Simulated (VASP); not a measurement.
# Driving VASP from ASE on CuO (Tenorite)

Do ASE scripts that read CuO (Tenorite) from different structure formats give one answer, and do several routes find one equilibrium volume? All runs use LDA. Left out of this account: 1 further run (self-consistent run: a reference on another mesh). The start is a cell from a database of measured crystal structures.

Main program and level: VASP 6.6.1; LDA, no spin polarisation; plane waves and PAW (Cu, O).

### 1. Starting point

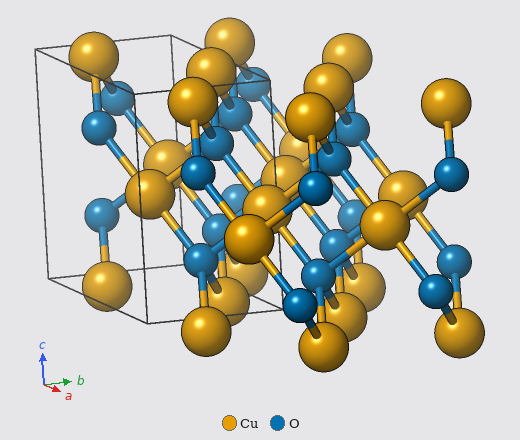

The starting structure, seen slightly off an axis (copper orange, oxygen blue). 2×2×1 cells are drawn. This picture shows the conventional cell, with its axes. Some periodic images of atoms are drawn too.

Structure file:

```cif
data_structure
_symmetry_space_group_name_H-M 'P 1'
_symmetry_Int_Tables_number 1
_cell_length_a 2.9005
_cell_length_b 2.9005
_cell_length_c 5.1288
_cell_angle_alpha 97.690
_cell_angle_beta 97.690
_cell_angle_gamma 72.315
_cell_volume 40.54
loop_
_atom_site_label
_atom_site_type_symbol
_atom_site_fract_x
_atom_site_fract_y
_atom_site_fract_z
_atom_site_occupancy
Cu1 Cu 0.00000 0.50000 0.00000 1
Cu2 Cu 0.50000 0.00000 0.50000 1
O3 O 0.58160 0.41840 0.25000 1
O4 O 0.41840 0.58160 0.75000 1
```

### 2. Total energy, forces and stress (LDA, through ASE)

A single point through ASE, with the structure typed into the script.

run.py

```python
import numpy as np
from ase.calculators.vasp import Vasp
from ase import Atoms
from ase.dft.bandgap import bandgap

atoms = Atoms(['Cu', 'Cu', 'O', 'O'],
              cell=[[2.34185, -1.7113, 0.0], [2.34185, 1.7113, 0.0], [-0.85002743, 0.0, 5.05786939]],
              scaled_positions=[[0.0, 0.5, 0.0], [0.5, 0.0, 0.5], [0.5816, 0.4184, 0.25], [0.4184, 0.5816, 0.75]],
              pbc=True)

calc = Vasp(
    xc='lda',
    pp='LDA',
    prec='Accurate',
    encut=520,
    ediff=1e-06,
    nelm=100,
    ismear=-1,
    sigma=0.05,
    lreal=False,
    algo='Normal',
    nbands=23,
    lasph=True,
    lorbit=11,
    lwave=False,
    lcharg=False,
    kpar=4,
    isif=2,
    pp_version='64',
    setups={'Cu': '', 'O': ''},
    kpts=(11, 11, 6),
    gamma=True,
    txt='vasp.out',
)
atoms.calc = calc

print("energy (eV):", round(atoms.get_potential_energy(), 6))
print("Fermi level (eV):", round(calc.get_fermi_level(), 4))
print("forces (eV/A):")
print(np.round(atoms.get_forces(), 4))
print("stress (GPa, Voigt, tension positive):", np.round(atoms.get_stress() * 160.21766, 3))
gap, p1, p2 = bandgap(calc, direct=False)
print("gap on the mesh (eV):", round(gap, 4))
```

The projector-augmented-wave data sets are Cu and O (LDA family, release 64).

Run with:

```console
export ASE_VASP_COMMAND="mpirun -np 4 vasp_std"
python run.py
```

What it wrote:

```text
energy (eV): -23.146402
Fermi level (eV): 5.3887
forces (eV/A):
[[ 0.     -0.      0.    ]
 [ 0.     -0.      0.    ]
 [ 0.      0.4298  0.    ]
 [-0.     -0.4298  0.    ]]
stress (GPa, Voigt, tension positive): [ 9.676  5.271 11.45  -0.    -0.253 -0.   ]
gap on the mesh (eV): 0.0
```

Elapsed: 27 s, on 4 MPI ranks of Intel Xeon 6975P-C (Granite Rapids), shared host; peak memory 1 GiB; 1.7 min of CPU time.

Lines that name or quote the potential files are left out of all logs, and their timing lines are given in words.

The INCAR that ASE wrote:

```
ENCUT = 520.000000
SIGMA = 0.050000
EDIFF = 1.00e-06
ALGO = Normal
PREC = Accurate
ISIF = 2
ISMEAR = -1
KPAR = 4
LORBIT = 11
NBANDS = 23
NELM = 100
LASPH = .TRUE.
LCHARG = .FALSE.
LWAVE = .FALSE.
LREAL = .FALSE.
```

The KPOINTS that ASE wrote:

```
KPOINTS created by Atomic Simulation Environment
0
Gamma
11 11 6
0 0 0
```

vasp.out:

```text
[banner, memory and clock lines left out]
running    4 mpi-ranks, on    1 nodes
 distrk:  each k-point on    1 cores,    4 groups
 distr:  one band on    1 cores,    1 groups

 POSCAR found type information on POSCAR CuO
 POSCAR found :  2 types and       4 ions
 LDA part: xc-table for (Slater(with rela. corr.)+CA(PZ))
 , standard interpolation
 POSCAR, INCAR and KPOINTS ok, starting setup
 FFT: planning ... GRIDC
 FFT: planning ... GRID_SOFT
 FFT: planning ... GRID
 WAVECAR not read
 entering main loop
       N       E                     dE             d eps       ncg     rms          rms(c)
DAV:   1     0.292767939770E+03    0.29277E+03   -0.16627E+04  9895   0.237E+03
DAV:   2     0.929634801570E+01   -0.28347E+03   -0.26454E+03  9580   0.418E+02
DAV:   3    -0.278562662952E+02   -0.37153E+02   -0.35214E+02 12452   0.170E+02
DAV:   4    -0.291108696973E+02   -0.12546E+01   -0.12498E+01 11400   0.329E+01
DAV:   5    -0.291315094039E+02   -0.20640E-01   -0.20633E-01 12394   0.371E+00    0.173E+01
DAV:   6    -0.267765509675E+02    0.23550E+01   -0.43705E+01 13707   0.170E+02    0.134E+01
DAV:   7    -0.230786957661E+02    0.36979E+01   -0.11132E+01 11273   0.128E+02    0.264E+00
DAV:   8    -0.232111405708E+02   -0.13244E+00   -0.20196E+00 10332   0.102E+01    0.163E+00
DAV:   9    -0.231607387130E+02    0.50402E-01   -0.71363E-02 16100   0.717E+00    0.467E-01
DAV:  10    -0.231573359860E+02    0.34027E-02   -0.14105E-02 13707   0.172E+00    0.344E-01
DAV:  11    -0.231558999872E+02    0.14360E-02   -0.72703E-03 14427   0.792E-01    0.485E-02
DAV:  12    -0.231559252266E+02   -0.25239E-04   -0.30752E-04 12553   0.214E-01    0.384E-02
DAV:  13    -0.231559137226E+02    0.11504E-04   -0.27820E-05 14933   0.717E-02    0.737E-03
DAV:  14    -0.231559130545E+02    0.66803E-06   -0.36075E-06  9289   0.204E-02
   1 F= -.23155913E+02 E0= -.23146402E+02  d E =-.190227E-01
```

OUTCAR, selected parts (step 2):

```text
ion  position               nearest neighbor table
   1  0.000  0.500  0.000-   3 1.95   4 1.95   4 1.96   3 1.96
   2  0.500  0.000  0.500-   4 1.95   3 1.95   4 1.96   3 1.96
   3  0.582  0.418  0.250-   2 1.95   1 1.95   2 1.96   1 1.96
   4  0.418  0.582  0.750-   1 1.95   2 1.95   2 1.96   1 1.96

  LATTYP: Found a base centered monoclinic cell.
 ALAT       =     4.6837000000
 B/A-ratio  =     0.7307470589
 C/A-ratio  =     1.0950317048
 COS(beta)  =    -0.1657361236

 Subroutine GETGRP returns: Found  4 space group operations
 (whereof  2 operations were pure point group operations)

The static configuration has the point symmetry S_2 .
 The point group associated with its full space group is C_2h.

 Found    204 irreducible k-points:

   k-points           NKPTS =    204   k-points in BZ     NKDIM =    204   number of bands    NBANDS=     23

   dimension x,y,z NGX =    24 NGY =   24 NGZ =   40
   dimension x,y,z NGXF=    48 NGYF=   48 NGZF=   80

   ENCUT  =  520.0 eV  38.22 Ry    6.18 a.u.   5.39  5.39  9.54*2*pi/ulx,y,z

   NELECT =      34.0000    total number of electrons

 k-points in reciprocal lattice and weights: KPOINTS created by Atomic Simulation Env
   0.00000000  0.00000000  0.00000000       0.001
   0.09090909  0.00000000  0.00000000       0.006
   0.18181818  0.00000000  0.00000000       0.006
   0.27272727 -0.00000000 -0.00000000       0.006
   0.36363636  0.00000000 -0.00000000       0.006
   0.45454545  0.00000000  0.00000000       0.006
   0.09090909  0.09090909  0.00000000       0.003
   0.18181818  0.09090909  0.00000000       0.006
   0.27272727  0.09090909 -0.00000000       0.006
[...]
0.45454545  0.45454545  0.50000000       0.003
  -0.45454545  0.45454545  0.50000000       0.003

 average (electrostatic) potential at core
       1 -66.5586       2 -66.5586       3 -71.5097       4 -71.5097

 E-fermi :   5.3887

 k-point     1 :       0.0000    0.0000    0.0000
  band No.  band energies     occupation
    ...
     12       2.7559      2.00000
     13       2.9807      2.00000
     14       3.1572      2.00000
     15       3.2133      2.00000
     16       3.7353      2.00000
     17       5.6118      0.02282
     18       6.3239      0.00000
     19       7.1314      0.00000
     20      11.3622      0.00000
     21      13.4739      0.00000
    ...

 k-point     2 :       0.0909    0.0000    0.0000
  band No.  band energies     occupation
    ...
     12       2.9519      2.00000
     13       3.1311      2.00000
     14       3.2158      2.00000
     15       3.2232      2.00000
     16       3.7360      2.00000
     17       5.5201      0.13459
     18       6.2369      0.00000
     19       7.4574      0.00000
     20      11.7321      0.00000
     21      13.2749      0.00000
    ...

 k-point     3 :       0.1818    0.0000    0.0000
  band No.  band energies     occupation
    ...
     13       3.1608      2.00000
     14       3.4141      2.00000
     15       3.4435      2.00000
     16       3.7316      2.00000
     17       5.3460      1.40284
     18       6.0827      0.00000
     19       8.2665      0.00000
     20      12.6395      0.00000
     21      12.7027      0.00000
     22      16.4421      0.00000
    ...

  Total       -2.4484173     -1.3337832     -2.8971656      0.0000000      0.0000000      0.0640768
  in kB      -96.7638596    -52.7124245   -114.4988349      0.0000000      0.0000000      2.5323770
  external PRESSURE =     -87.9917063 kB  Pullay stress =       0.0000000 kB

  energy-cutoff  :      520.00
  volume of cell :       40.54
      direct lattice vectors                 reciprocal lattice vectors
     2.341850000 -1.711300000  0.000000000     0.213506416 -0.292175539  0.035881968
     2.341850000  1.711300000  0.000000000     0.213506416  0.292175539  0.035881968
    -0.850027430  0.000000000  5.057869390     0.000000000  0.000000000  0.197711709

 POSITION                                       TOTAL-FORCE (eV/Angst)
 -----------------------------------------------------------------------------------
      1.17092      0.85565      0.00000         0.000000     -0.000000      0.000000
      0.74591     -0.85565      2.52893         0.000000     -0.000000      0.000000
      2.12934     -0.27928      1.26447         0.000000      0.429807      0.000000
      1.70433      0.27928      3.79340        -0.000000     -0.429807      0.000000
 -----------------------------------------------------------------------------------
    total drift:                                0.000000      0.000000     -0.000000

  FREE ENERGIE OF THE ION-ELECTRON SYSTEM (eV)
  ---------------------------------------------------
  free  energy   TOTEN  =       -23.1559130545 eV

  energy  without entropy=      -23.1368903188  energy(sigma->0) =      -23.14640169

 total charge
# of ion       s       p       d       tot
------------------------------------------
    1        0.386   0.395   9.144   9.926
    2        0.386   0.395   9.144   9.926
    3        1.564   3.357   0.000   4.922
    4        1.564   3.357   0.000   4.922
--------------------------------------------------
tot          3.901   7.504  18.289  29.695

[... 3 further parts left out ...]
```

This run has no spin polarisation, although Cu can carry a moment. At this level the cell is under a tension of 8.8 GPa, so at these settings it is away from equilibrium. Oxides and halides of Cu are often magnetic insulators, and a metal at this level, without U or exact exchange, may be an artefact.

Numbers from this step:

| Property | Result |
| --- | --- |
| SCF cycles | 14 |
| electrons | 34 |
| bands | 23 |
| irreducible k-points | 204 |
| symmetry operations | 4 |
| free energy (TOTEN) | -23.16 eV |
| energy at zero smearing | -23.15 eV |
| Fermi energy | 5.389 eV |
| pressure | -8.799 GPa |
| metallic | yes |

Force by atom:

| atom | x (eV/Å) | y (eV/Å) | z (eV/Å) | size |
| --- | --- | --- | --- | --- |
| Cu1 | 0.000 | 0.000 | 0.000 | 0.000 |
| Cu2 | 0.000 | 0.000 | 0.000 | 0.000 |
| O3 | 0.000 | 0.430 | 0.000 | 0.430 |
| O4 | 0.000 | -0.430 | 0.000 | 0.430 |

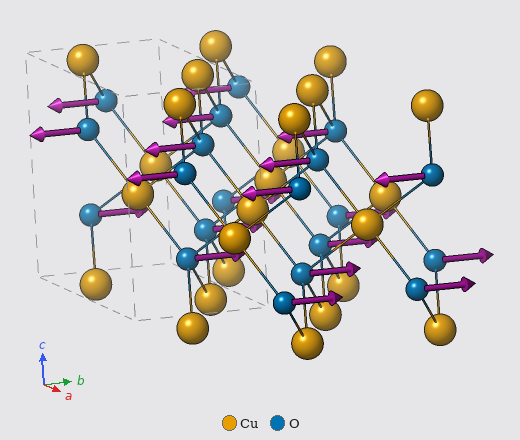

Force as arrows, the longest 0.430 eV/Å. 2×2×1 conventional cells are drawn. Some periodic images of atoms are drawn too.

The pressure is -8.80 GPa and the largest force 0.430 eV/Å, so the cell is not at a minimum at these settings.

(Part 1 of 4 ends here.)

[Lines on the potential files, build, host, timing and source positions are cut from VASP's logs without a mark.]

[Logs are printed without paths, hosts, clocks, repeated set-up lines and the standing remarks that a program may print on its own settings, such as how far it seeks lower states.]

[Hosts, paths, dates, database ids (printed as entryN), source tags and the programs' standing remarks are cut or masked in the printed files.]

[A measured line is paired with the nearest computed mode of its activity, which favours agreement.]

[In band tables of VASP the shares of atoms and orbitals are scaled to a sum of 1 inside the atoms' spheres.]
